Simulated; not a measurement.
# GeSe (model cell, started as NiAs type): following an unstable mode, part 2 of 2

Wanted: the energy along a soft mode of GeSe (model cell, started as NiAs type) and the structure at the end.

DFT PBEsol, scalar-relativistic, plane waves, PAW; PAW set soft_1.

So far, highest frequency on the path or at a solved wavevector (cm⁻¹): step 2 (response at finite wavevector) 208. Also lowest frequency on the path (cm⁻¹): step 2 -90.3.

The structure was built from a prototype and need not be the compound's stable phase.

### Step 4. The mode frozen in, largest atomic shift 0.08 Å

The atoms are moved along the unstable eigenvector, the largest shift by 0.08 Å, with the cell fixed.

input.yaml reads:

```yaml
crystal:
  lattice:
    - [-3.8334264189, 2.801e-06, 0.0]
    - [0.0, 0.0, -6.892626447]
    - [-1.9167204867, -9.9595325863, 0.0]
  atoms:
    - { symbol: Ge, position: [0.6666666543, -5.15e-08, 0.6666666915] }
    - { symbol: Ge, position: [0.3310396643, -0.0095275854, 0.3379206715] }
    - { symbol: Ge, position: [0.0022936815, 0.0095276369, 0.9954126371] }
    - { symbol: Ge, position: [0.3356270024, 0.4904724146, 0.3287459952] }
    - { symbol: Ge, position: [-0.0022935983, 0.5095272912, 0.0045871965] }
    - { symbol: Ge, position: [0.6666666791, 0.4999999485, 0.6666666419] }
    - { symbol: Se, position: [0.7777777778, 0.7544769288, 0.4444444444] }
    - { symbol: Se, position: [0.4444444444, 0.7442460555, 0.1111111111] }
    - { symbol: Se, position: [0.1111111111, 0.7512771781, 0.7777777778] }
    - { symbol: Se, position: [0.2222222222, 0.2487228772, 0.5555555556] }
    - { symbol: Se, position: [0.8888888889, 0.2557540432, 0.2222222222] }
    - { symbol: Se, position: [0.5555555556, 0.2455230332, 0.8888888889] }
kpoints:
  mp_grid: { grid: [10, 6, 10] }
hamiltonian:
  xc: pbesol
  pseudopotentials: { kind: paw, paw: { folder: soft_1 }, xc_functional: pbe }
scf:
  occupations: { method: methfessel_paxton, width: 0.2 }
output:
  forces: true
  stress: true
  eigenvalues: true
```

The run is started by

```
dft run input.yaml --threads 4 --pin off --max-ram 10240MiB --backend cpu --events-out ev --progress --plain --runs-dir out
```

Numbers of over 12 decimals in the logs are rounded to 6 here.

Log:

```text
[...]
k-point 0: bands = [... 86 lower, 7.7660, 8.3673, 8.3711, 9.5320, 9.6823, 9.6860, 10.5071, 10.5633, ... 14 higher]
  k-point 1: bands = [... 86 lower, 7.7447, 8.3103, 8.4097, 9.5528, 9.6658, 9.8438, 10.4324, 10.4437, ... 14 higher]
  k-point 2: bands = [... 86 lower, 7.7908, 8.2328, 8.4342, 9.4526, 9.9709, 9.9949, 10.0344, 10.3554, ... 14 higher]
  k-point 171: bands = [... 86 lower, 6.8827, 6.8909, 7.7567, 7.7594, 9.8716, 9.8739, 11.1340, 11.1354, ... 14 higher]
[key lines of the parts left out:]
SCF converged after 10 iterations
Free energy (F): -58068.304665 eV
Fermi energy:    9.547907 eV
P = ⅓ Tr σ = 0.2633 GPa (2.633 kbar)
```

The job ended after 87 s (4 threads of Arm Neoverse V1, shared host; peak memory 3.1 GiB).

This step gave:

```
pressure                         : 0.2633 GPa
energy from the undistorted cell : -0.57 meV/atom
```

The energy, extrapolated to zero smearing, is -0.57 meV/atom against the undistorted cell.

The run ends at a pressure of 0.26 GPa, with forces up to 0.031 eV/Å.

### Step 5. Energy along the mode, all amplitudes (two of the runs are shown above)

An imaginary frequency means negative curvature, so the energy should fall and then rise again as anharmonic terms take over.

Numbers from this step:

| Property | Result |
| --- | --- |
| depth at the lowest point sampled | 0.57 meV/atom |
| largest atomic shift at that point | 0.08 Å |

Table of energy from the parent by largest atomic shift:

| largest atomic shift (Å) | energy from the parent (meV/atom) |
| --- | --- |
| 0.0000 | 0 |
| 0.0400 | -0.181 |
| 0.0800 | -0.57 |
| 0.1400 | -0.498 |
| 0.2200 | 4.86 |

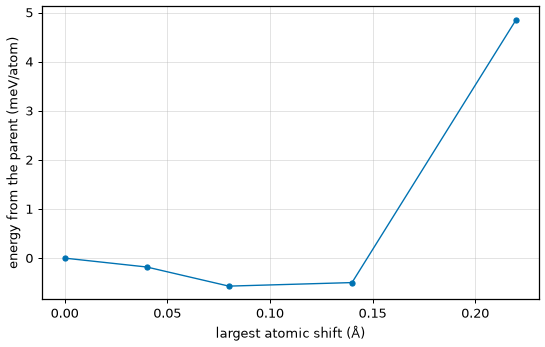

Energy from the parent against largest atomic shift.

Displacement at unit largest shift by atom:

| atom | x (Å) | y (Å) | z (Å) | size |
| --- | --- | --- | --- | --- |
| Ge1 | 0.00 | 0.00 | 0.00 | 0.00 |
| Ge2 | 0.00 | -0.57 | 0.82 | 1.00 |
| Ge3 | 0.00 | 0.57 | -0.82 | 1.00 |
| Ge4 | 0.00 | 0.57 | 0.82 | 1.00 |
| Ge5 | 0.00 | -0.57 | -0.82 | 1.00 |
| Ge6 | 0.00 | 0.00 | 0.00 | 0.00 |
| Se7 | 0.00 | 0.00 | -0.39 | 0.39 |
| Se8 | 0.00 | 0.00 | 0.50 | 0.50 |
| Se9 | 0.00 | 0.00 | -0.11 | 0.11 |
| Se10 | 0.00 | 0.00 | 0.11 | 0.11 |
| Se11 | 0.00 | 0.00 | -0.50 | 0.50 |
| Se12 | 0.00 | 0.00 | 0.39 | 0.39 |

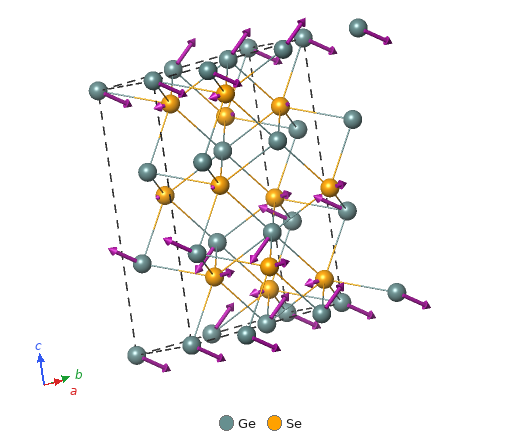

Displacement at unit largest shift as arrows, the longest 1.00 Å. Bonds to atoms that aren't drawn are left out. 2×1×1 cells are drawn. Some periodic images of atoms are drawn too.

The lowest of the steps tried is at 0.08 Å, 0.57 meV/atom below the parent; the bottom of the well need not coincide with a step.

### Step 6. Relaxation from the frozen mode

Starting from the lowest point found, all atoms and the cell are let go, so that strain and other modes of the same symmetry can join in.

Edit input.yaml of step 4 so:

```diff
@@ -29 +29,6 @@
   eigenvalues: true
+relax:
+  adjacent_minimum: "off"
+  f_tol: 0.002
+  max_steps: 120
+  cell: { stress_tol: 0.03 }
```

Log:

```text
[...]
Crystal: 12 atoms, lattice volume = 263.155 Å³
Basis set: ecut = 420 eV, 5133 PW (Γ), exchange–correlation on 54×96×144 points (8 copies of the dense FFT grid, shifted against one another)
Bands: 108, of which v1, the nominal top of the filled ones, is band 90 counted from 1 (89 counted from 0)
Symmetry: 4 space group operations
[...]
k-points: 172 of 600
[...]
SCF iter   1: F=—  HF=-58069.342834 eV  |F-HF|=—  |Δ(HF+E_count)|=         —  Δρ=3.00e-2  dr2=2.95e0  ethr=3.10e-3  ⟨swp⟩=5.2  Hψ=62645  notcnv=0
[...]
SCF iter  10: F=-58068.304665 eV  HF=-58068.304665 eV  |F-HF|=2.49e-8  |Δ(HF+E_count)|=   4.49e-8  S|Δr|=    0.00e0  Δρ=3.19e-6  dr2=4.63e-8  ethr=5.56e-11  ⟨swp⟩=9.1  Hψ=84055  notcnv=0
SCF 1 converged in 10 iterations: F = -58068.304665 eV  dr2 = 4.63e-8
[...]
relax step   1: F+E_penalty+E_count = -58068.30466544 eV  Δ(F+E_penalty+E_count) = +0.000e0 eV  max|allowed force component| = 2.246e-2 eV/Å  Δτ_max = 0.0000 Å  P = +0.263 GPa  Ω = 263.155 Å³  (10 SCF iters, dr2 threshold 1.00e-7 eV, accepted)
Crystal: 12 atoms, lattice volume = 265.551 Å³
Basis set: ecut = 420 eV, 5221 PW (Γ), exchange–correlation on 54×96×144 points (8 copies of the dense FFT grid, shifted against one another)
[...]
SCF iter   6: F=-58068.306011 eV  HF=-58068.306011 eV  |F-HF|=3.75e-8  |Δ(HF+E_count)|=   1.08e-7  S|Δr|=    0.00e0  Δρ=4.24e-6  dr2=5.65e-8  ethr=1.19e-10  ⟨swp⟩=5.1  Hψ=75016  notcnv=0
SCF 2 converged in 6 iterations: F = -58068.306011 eV  dr2 = 5.65e-8
relax step   2: F+E_penalty+E_count = -58068.30601051 eV  Δ(F+E_penalty+E_count) = -1.345e-3 eV  max|allowed force component| = 4.261e-2 eV/Å  Δτ_max = 0.0223 Å  P = -0.266 GPa  Ω = 265.551 Å³  energy of the carried Pulay correction = -3.060e-4 eV  (6 SCF iters, dr2 threshold 2.14e-7 eV, accepted)
Crystal: 12 atoms, lattice volume = 264.869 Å³
Basis set: ecut = 420 eV, 5205 PW (Γ), exchange–correlation on 54×96×144 points (8 copies of the dense FFT grid, shifted against one another)
[...]
SCF iter   5: F=-58068.307592 eV  HF=-58068.307592 eV  |F-HF|=5.56e-8  |Δ(HF+E_count)|=   8.95e-8  S|Δr|=    0.00e0  Δρ=4.80e-6  dr2=7.16e-8  ethr=1.71e-10  ⟨swp⟩=5.2  Hψ=68420  notcnv=0
SCF 3 converged in 5 iterations: F = -58068.307592 eV  dr2 = 7.16e-8
relax step   3: F+E_penalty+E_count = -58068.30759230 eV  Δ(F+E_penalty+E_count) = -1.582e-3 eV  max|allowed force component| = 3.159e-2 eV/Å  Δτ_max = 0.0055 Å  P = -0.081 GPa  Ω = 264.869 Å³  energy of the carried Pulay correction = -2.192e-4 eV  (5 SCF iters, dr2 threshold 3.08e-7 eV, accepted)
[...]
relax step   4: F+E_penalty+E_count = -58068.31335789 eV  Δ(F+E_penalty+E_count) = -5.766e-3 eV  max|allowed force component| = 3.348e-2 eV/Å  Δτ_max = 0.0736 Å  P = -0.001 GPa  Ω = 266.123 Å³  energy of the carried Pulay correction = -3.785e-4 eV  (7 SCF iters, dr2 threshold 6.24e-8 eV, accepted)
[...]
relax step   5: F+E_penalty+E_count = -58068.31427191 eV  Δ(F+E_penalty+E_count) = -9.140e-4 eV  max|allowed force component| = 5.249e-3 eV/Å  Δτ_max = 0.0097 Å  P = +0.004 GPa  Ω = 266.066 Å³  energy of the carried Pulay correction = -3.714e-4 eV  (6 SCF iters, dr2 threshold 7.01e-8 eV, accepted)
[...]
relax step   6: F+E_penalty+E_count = -58068.31430026 eV  Δ(F+E_penalty+E_count) = -2.835e-5 eV  max|allowed force component| = 1.054e-3 eV/Å  Δτ_max = 0.0017 Å  P = -0.000 GPa  Ω = 266.100 Å³  energy of the carried Pulay correction = -3.757e-4 eV  (6 SCF iters, dr2 threshold 1.72e-9 eV, accepted)
[...]
SCF iter   6: F=-58068.314689 eV  HF=-58068.314689 eV  |F-HF|=9.46e-11  |Δ(HF+E_count)|=  6.26e-10  S|Δr|=    0.00e0  Δρ=8.74e-8  dr2=2.92e-11  ethr=1.00e-12  ⟨swp⟩=3.1  Hψ=78792  notcnv=0
SCF 7 converged in 6 iterations: F = -58068.314689 eV  dr2 = 2.92e-11
[...]
relax step   7: F+E_penalty+E_count = -58068.31468866 eV  Δ(F+E_penalty+E_count) = -3.884e-4 eV  max|allowed force component| = 1.041e-3 eV/Å  Δτ_max = 0.0000 Å  P = -0.000 GPa  Ω = 266.100 Å³  stress off target by 5.86e-3 GPa  SCF on the basis re-selected at this cell (its energy is not comparable with the rows above)  (6 SCF iters)
basis re-selected at this cell: Δ(F+E_penalty+E_count) = -3.884e-4 eV, ΔP = +0.000 GPa vs the last step (what re-selecting the basis moved, of the pressure what is left beyond the Pulay correction that the steps carried, after the strain that the cell walked since its last selection, with what the two solves' SCF thresholds leave and, on support functions, any second-order correction that the steps lacked; it is no m [...]
SCF converged after 6 iterations
[...]
Free energy (F): -58068.314689 eV
[...]
Internal energy: -58068.318542 eV  (E = F + TS)
E sigma→0 (E₀):  -58068.315652 eV
Entropy (-TS):   0.003853 eV (0.321 meV/atom)
Fermi energy:    9.393250 eV
[...]
--- Forces (eV/Å), atoms counted from 1 ---
  atom   1  Ge     0.00000000     0.00000000     0.00000000
  atom   2  Ge    -0.00000000    -0.00051753    -0.00009076
  atom   3  Ge     0.00000000     0.00051753     0.00009076
  atom   4  Ge     0.00000000     0.00020645     0.00009785
  atom   5  Ge    -0.00000000    -0.00020645    -0.00009785
  atom   6  Ge     0.00000000     0.00000000     0.00000000
  atom   7  Se    -0.00000000    -0.00104078    -0.00044926
  atom   8  Se     0.00000000     0.00089502    -0.00047521
  atom   9  Se     0.00000000     0.00019453    -0.00008533
  atom  10  Se    -0.00000000    -0.00019453     0.00008533
  atom  11  Se    -0.00000000    -0.00089502     0.00047521
  atom  12  Se     0.00000000     0.00104078     0.00044926
  max |Σ_I F_I| component: 1.08e-19 eV/Å
--- Stress (GPa, compression-positive) ---
       -0.000424       0.000000      -0.000000
        0.000000      -0.000038      -0.005597
       -0.000000      -0.005597      -0.000487
  P = ⅓ Tr σ = -0.0003 GPa (-0.003 kbar)
--- Band table (eV; the first three rows and the last of 172) ---
  k-point 0: bands = [... 86 lower, 7.6070, 8.2095, 8.2318, 9.3784, 9.5630, 9.5770, 10.4350, 10.4461, ... 14 higher]
  k-point 1: bands = [... 86 lower, 7.5980, 8.1507, 8.2732, 9.4378, 9.5097, 9.7250, 10.2293, 10.4135, ... 14 higher]
  k-point 2: bands = [... 86 lower, 7.6372, 8.0654, 8.3078, 9.3389, 9.7850, 9.8051, 9.9182, 10.3577, ... 14 higher]
  k-point 171: bands = [... 86 lower, 6.8007, 6.8436, 7.6190, 7.6333, 9.6831, 9.6980, 10.9163, 10.9340, ... 14 higher]
--- Relaxed structure (6 steps of the walk, 6 accepted, 1 SCFs on fresh bases) ---
  F+E_penalty+E_count = -58068.31468866 eV   max|allowed force component| = 1.041e-3 eV/Å   (the final SCF, on the basis selected at the relaxed cell)
  cell:  # Å, volume = 266.1002 Å³
    - [-3.824382, 2.794398645978723e-6, 0]
    - [1.3672474673031353e-9, 0.0018712, -6.933584]
    - [-1.912198, -10.035203, 0.0027038]
  atoms:
    - { symbol: Ge, position: [0.666667, 6.906367838732663e-17, 0.666667] }
    - { symbol: Ge, position: [0.328341, -0.020190, 0.343318] }
    - { symbol: Ge, position: [0.00499244, 0.020190, 0.990015] }
    - { symbol: Ge, position: [0.337333, 0.478753, 0.325334] }
    - { symbol: Ge, position: [-0.00399979, 0.521247, 0.00799957] }
    - { symbol: Ge, position: [0.666667, 0.5, 0.666667] }
    - { symbol: Se, position: [0.776810, 0.755218, 0.446381] }
    - { symbol: Se, position: [0.442770, 0.741797, 0.114461] }
    - { symbol: Se, position: [0.111292, 0.752452, 0.777415] }
    - { symbol: Se, position: [0.222041, 0.247548, 0.555918] }
    - { symbol: Se, position: [0.890564, 0.258203, 0.218873] }
    - { symbol: Se, position: [0.556524, 0.244782, 0.886953] }
```

Wall time 9.9 min (4 threads); peak memory 3.2 GiB; 39 min of CPU time.

Step by step:

| step | energy less that of the first step (eV) | largest force component (eV/Å) | pressure (GPa) | volume (Å³) |
| --- | --- | --- | --- | --- |
| 1 | 0.0000 | 0.0225 | 0.26 | 263.15 |
| 2 | -0.0013 | 0.0426 | -0.27 | 265.55 |
| 3 | -0.0029 | 0.0316 | -0.08 | 264.87 |
| 4 | -0.0087 | 0.0335 | 0.00 | 266.12 |
| 5 | -0.0096 | 0.0052 | 0.00 | 266.07 |
| 6 | -0.0096 | 0.0011 | 0.00 | 266.10 |
| 7* | -0.0100 | 0.0010 | 0.00 | 266.10 |

Relaxation steps marked * repeat the geometry before them on a plane-wave basis chosen anew for their cell, so energy and pressure can jump there.

Forces are held to the 4 operations that the run works with; a distortion that breaks them can't arise in this run.

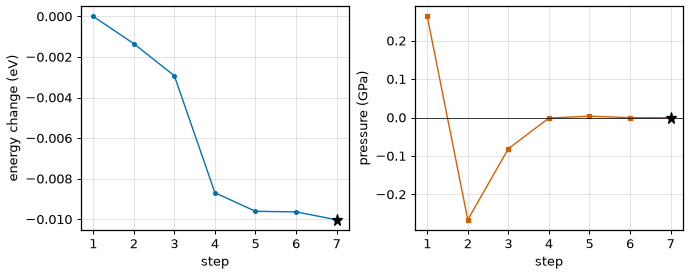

Energy and pressure along the relaxation. Stars mark steps on a basis chosen anew.

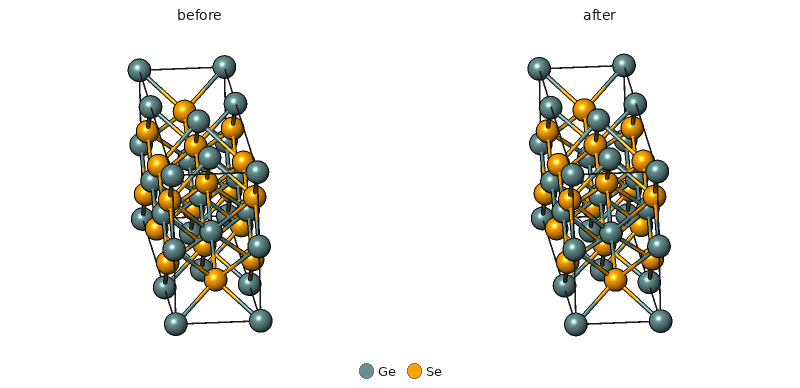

The structure before and after the relaxation, drawn at the same scale.

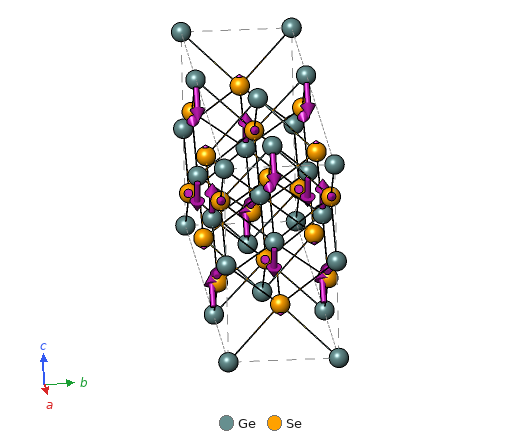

Displacements in the relaxation, exaggerated, measured against the changing cell; the longest in the cell stands for 0.09 Å. Some periodic images of atoms are drawn too.

| cell as run | before | after | change |
| --- | --- | --- | --- |
| a (Å) | 3.833 | 3.824 | -0.2 % |
| b (Å) | 6.893 | 6.934 | +0.6 % |
| c (Å) | 10.142 | 10.216 | +0.7 % |
| α (°) | 90.00 | 90.03 | +0.0 % |
| β (°) | 79.11 | 79.21 | +0.1 % |
| volume (Å³/atom) | 21.93 | 22.18 | +1.1 % |

The atoms that moved most (Å, as changes of fractional coordinates times the final cell):

| atom | dx | dy | dz | length |
| --- | --- | --- | --- | --- |
| Ge2 | 0.000 | -0.054 | 0.074 | 0.092 |
| Ge3 | 0.000 | 0.054 | -0.074 | 0.092 |
| Ge5 | 0.000 | -0.034 | -0.081 | 0.088 |
| Ge4 | 0.000 | 0.034 | 0.081 | 0.088 |
| Se8 | 0.000 | -0.034 | 0.017 | 0.038 |
| Se11 | 0.000 | 0.034 | -0.017 | 0.038 |
| Se7 | 0.000 | -0.019 | -0.005 | 0.020 |
| Se12 | 0.000 | 0.019 | 0.005 | 0.020 |

Final coordinates:

```
Ge Se
1.0
    -3.82438    0.00000    0.00000
     0.00000    0.00187   -6.93358
    -1.91220  -10.03520    0.00270
Ge Se
6 6
Direct
  0.66667 0.00000 0.66667
  0.32834 0.97981 0.34332
  0.00499 0.02019 0.99002
  0.33733 0.47875 0.32533
  0.99600 0.52125 0.00800
  0.66667 0.50000 0.66667
  0.77681 0.75522 0.44638
  0.44277 0.74180 0.11446
  0.11129 0.75245 0.77742
  0.22204 0.24755 0.55592
  0.89056 0.25820 0.21887
  0.55652 0.24478 0.88695
```

Numbers from this step:

```
pressure        : -3.16e-4 GPa
volume per atom : 22.18 Å³
```

The distorted start has space group C2/m; the relaxation ends in C2/m.

### Step 7. The phases reached

The phases reached along the modes that were followed are set side by side.

Energies are those of the first relaxation, on the mesh of the frozen mode; space group, volume and gap are those of the last relaxation. Phases, by row:

| mode frozen in | space group | energy from parent (meV/atom) | volume (Å³/atom) | gap on mesh (eV) | lowest zone-centre optical mode (cm⁻¹) | largest shift (Å) |
| --- | --- | --- | --- | --- | --- | --- |
| parent | P6_3/mmc | 0 | 21.93 | 0 | – | – |
| q = (0, 0, 0), 90i cm⁻¹ | P6_3mc | -28.66 | 23.37 | 0 | 51.5 | 0.237 |
| q = (0, 0.333, 0), 46i cm⁻¹ | C2/m | -1.44 | 22.18 | 0 | – | 0.172 |

### Step 8. Summary of results

| Property | Result |
| --- | --- |
| unstable mode of the parent | q = (0, 0.333, 0), 46i cm⁻¹ |
| depth at the lowest point sampled | 0.57 meV/atom |
| largest atomic shift at that point | 0.08 Å |
| space group reached (within 0.01 Å) | C2/m |
| energy gained over the parent (first relaxation, on the mesh of the frozen mode) | 1.44 meV/atom |
| volume per atom, phase reached | 22.2 Å³ |

In words: Along this mode the structure falls into C2/m, 1.44 meV/atom below the parent. At the parent's cell the well is 0.57 meV/atom deep on the steps tried, with its lowest point at a shift of 0.08 Å. Relaxing atoms and cell changes the gain by +0.87 meV/atom against the lowest step (energies at zero smearing). Most of the total comes from this relaxation. The modes of the phase reached were not computed on this path. How so shallow a well moves with the k mesh was not tested. Of the 2 patterns followed to their end from this parent, this one ends 27.2 meV/atom above the lowest, P6_3mc. Each path keeps the symmetry of its pattern, so a lower phase may lie along a pattern not tried. With no gap, or one that is small against the smearing, the frequencies hang on the k mesh and the smearing, most of all near Kohn anomalies. The PAW files were made for PBE and serve the other functionals too. The starting cell was built on a prototype and not taken from a measurement, so the phase need not exist.

[Logs are printed without paths, hosts, clocks, repeated set-up lines and the standing remarks that a program may print on its own settings, such as how far it seeks lower states.]

[Hosts, paths, dates, database ids (printed as entryN), source tags and the programs' standing remarks are cut or masked in the printed files.]
